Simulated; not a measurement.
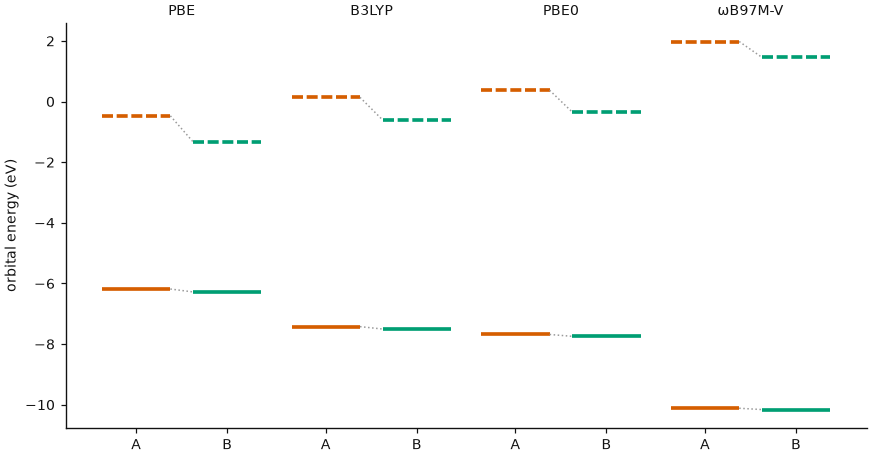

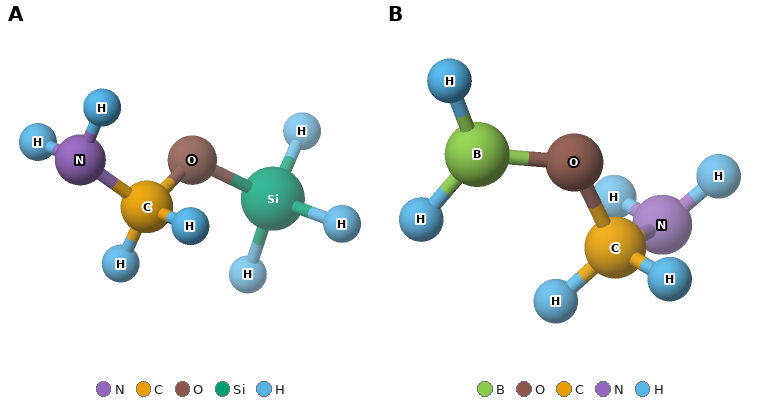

One change: A, CH₇NOSi (SMILES NCO[SiH3]), becomes B, CH₆BNO (SMILES BOCN). SiH₃ on O is replaced by BH₂. HOMO (solid) and LUMO (dashed) computed in def2-TZVPP at PBE0-D4/def2-TZVP geometries, both minima by their frequencies, gas phase. Empty levels above zero depend strongly on the basis.

### What does the change do to HOMO and LUMO?

PBE: the HOMO falls by 0.10 eV, the LUMO falls by 0.86 eV, and the separation goes from 5.71 to 4.95 eV. B3LYP: the HOMO falls by 0.08 eV, the LUMO falls by 0.75 eV, and the separation goes from 7.56 to 6.89 eV. PBE0: the HOMO falls by 0.06 eV, the LUMO falls by 0.72 eV, and the separation goes from 8.06 to 7.40 eV. ωB97M-V: the HOMO falls by 0.04 eV, the LUMO falls by 0.52 eV, and the separation goes from 12.10 to 11.62 eV.

### Do the functionals agree on the effect?

They agree on the direction for both levels; the HOMO shift lies between −0.10 and −0.04 eV and the LUMO shift between −0.86 and −0.52 eV, while the separations themselves differ by up to 6.7 eV between functionals.

Known limits of this run: one conformer of each flexible molecule.
